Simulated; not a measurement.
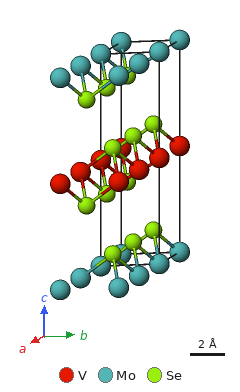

A crystal of VMoSe$_{4}$ (a generated structure, set up in P-3m1) (coarse preliminary run), before the relaxation. The picture is a ball-and-stick view of the cell of the calculation, repeated 3 × 1 × 1 with one cell outlined, seen slightly off an axis.

The calculation used an electronic-structure code, DFT PBE, scalar-relativistic, plane waves, PAW.

Input file:
```yaml
crystal:
  lattice:
    - [3.57658415, 0.0, 0.0]
    - [-1.78829207, 3.09741273, 0.0]
    - [0.0, 0.0, 13.07824285]
  atoms:
    - { symbol: V, position: [0.0, 0.0, 0.5], spin: 2.0 }
    - { symbol: Mo, position: [0.0, 0.0, 0.0], spin: 1.0 }
    - { symbol: Se, position: [0.33333333, 0.66666667, 0.125] }
    - { symbol: Se, position: [0.33333333, 0.66666667, 0.625] }
    - { symbol: Se, position: [0.66666667, 0.33333333, 0.375] }
    - { symbol: Se, position: [0.66666667, 0.33333333, 0.875] }
basis:
  ecutwfc: 420
kpoints:
  mp_grid: { grid: [6, 6, 2] }
hamiltonian:
  xc: pbe
scf:
  occupations: { method: gaussian, width: 0.1 }
  lower_state_search: "off"
output:
  forces: true
  stress: true
  eigenvalues: true
  populations: true
magnetization:
  spin_polarized: true
relax:
  adjacent_minimum: "off"
  f_tol: 0.04
  max_steps: 70
  cell: { stress_tol: 0.4 }
```

Command:
```bash
dft run input.yaml --threads 1 --pin off --max-ram 2560MiB --backend cpu --events-out ev --progress --plain --runs-dir out
```

**What does the optimiser find from here?**

The largest moves relative to the cell, 0.16 Å, are those of Se4 and Se5. Se4 goes along −c. V and Mo stay in place. The volume changes by −8.8 %, with a = b 3.577 → 3.307 Å (−7.5 %), c 13.078 → 13.953 Å (+6.7 %). Among the contacts that change: V1–Se4 2.634 → 2.481 Å, Mo2–Se3 2.634 → 2.562 Å. Among the angles between lasting bonds that change: Se3–Mo2–Se3 85.5° → 80.4°, Mo2–Se3–Mo2 85.5° → 80.4°, Se3–Mo2–Se6 94.5° → 99.6°. The space group stays P-3m1 (No. 164). Over 5 accepted moves (6 points after the start) the energy falls by 0.718 eV per cell of the calculation. Largest force component: 1.3 eV/Å at the start, 0.032 eV/Å at the end. Pressure: −8.55 GPa at the start and 0.22 GPa at the end. The SCF was repeated once at an unchanged geometry on a basis and grid sized afresh for the cell, which shifted the energy by 1.1 meV per cell of the calculation at most. The program noted that the starting moments weren't kept. The run may lie on a higher electronic state than the lowest, so the end point isn't shown to be the ground-state structure.

The structure at the end:

```xyz
6
Lattice="3.3066 0.0000 0.0000 -1.6533 2.8636 0.0000 0.0000 0.0000 13.9530" Properties=species:S:1:pos:R:3 pbc="T T T"
V     1.6533    2.8636    6.9765
Mo    1.6533    2.8636   13.9530
Se    0.0000    1.9090    1.7083
Se    0.0000    1.9090    8.5611
Se    1.6533    0.9545    5.3919
Se    1.6533    0.9545   12.2446
```

After the run, drawn alike:

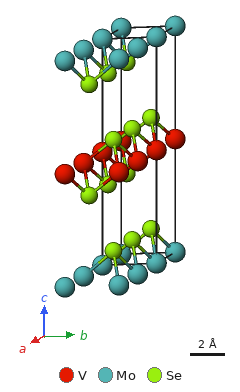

Limits of the set-up: without a dispersion correction the spacing of layers or molecules that only dispersion holds together is unreliable.

Timing: the PBE cell relaxation behind this (6 atoms in its input) took 2.2 min on one thread of Intel Xeon 6975P-C (Granite Rapids), with a peak memory of 0.62 GiB. The host was shared with other jobs. The program was a development build.
